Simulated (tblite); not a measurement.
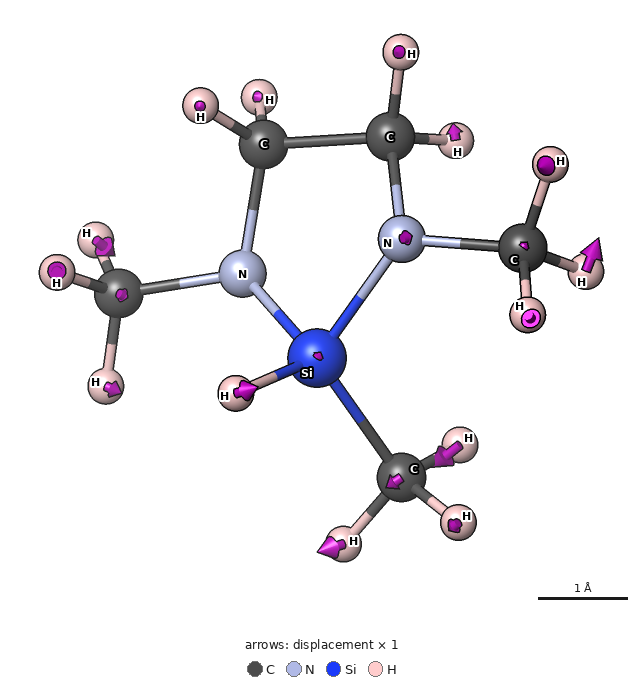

A relaxation of C5H14N2Si. The starting structure is drawn; purple arrows show the displacements, at their true length. The two geometries are superimposed by the best rigid fit.

Style: ball-and-stick. Shown at a tilt.

The calculation used GFN2-xTB geometry optimisation, gas phase in tblite. 

### Atoms of which element are displaced furthest, and by how much?

Hydrogen: up to 0.46 Å, against 0.23 Å for carbon.

### Describe the change and its energy.

Over 92 geometry steps the energy falls by 7.02 kcal/mol. The largest move after the best rigid fit is that of an H atom, 0.46 Å. By element the largest moves are H 0.46 Å, C 0.23 Å, N 0.16 Å, Si 0.09 Å. Near-neighbour distances that change, for instance: C–Si 1.823 → 1.897 Å, C–N 1.490 → 1.444 Å, C–N 1.469 → 1.434 Å, C–C 1.552 → 1.526 Å. Among the angles between lasting bonds that change: N–Si–H 110.3° → 117.3°, C–Si–H 115.9° → 109.3°, C–N–C 109.4° → 115.1°. Cost: 1.3 s on 1 thread of Arm Neoverse N1, with other jobs on the host.
